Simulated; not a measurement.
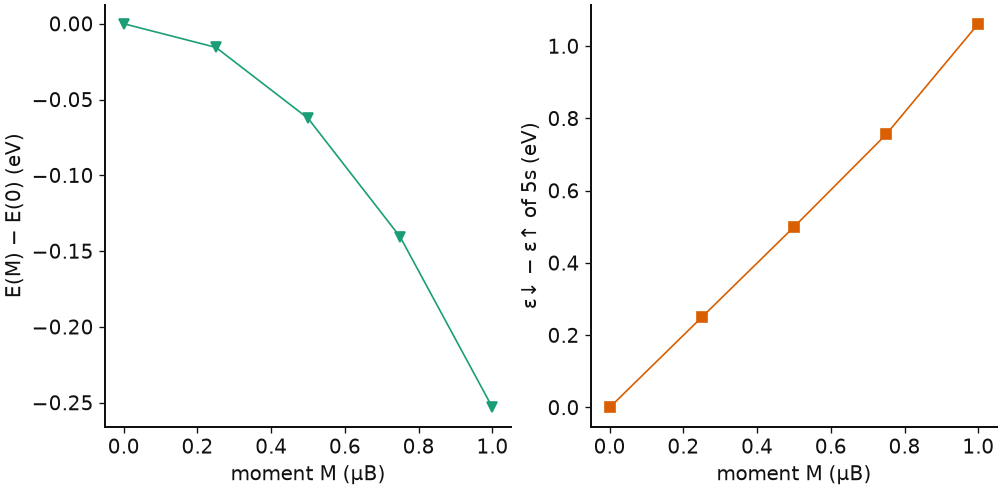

For In²⁺ in [Kr] 4d10 5s1, the spin moment of the 5s shell is fixed at a series of values. Computed with the in-house radial solver: non-relativistic Kohn-Sham, PBE, spin-polarised, spherical densities, point nucleus. The plot shows the energy and the exchange splitting.

What is the spin-polarisation energy, and which exchange integral follows?

Answer. The energy falls with the moment, to −0.253 eV at M = 1 μB, the largest moment run; with one electron or hole in the shell the exact energy would hardly depend on M, so most of the fall is the functional's fractional-spin error. A fit E = −I M²/4 gives an exchange integral I of about 1.0 eV, and the exchange splitting grows nearly in proportion to M, to 1.06 eV (1.1 eV per μB).

Timing: 5 timed runs behind this took 0.16 s of wall time each, on one thread (processor not recorded).
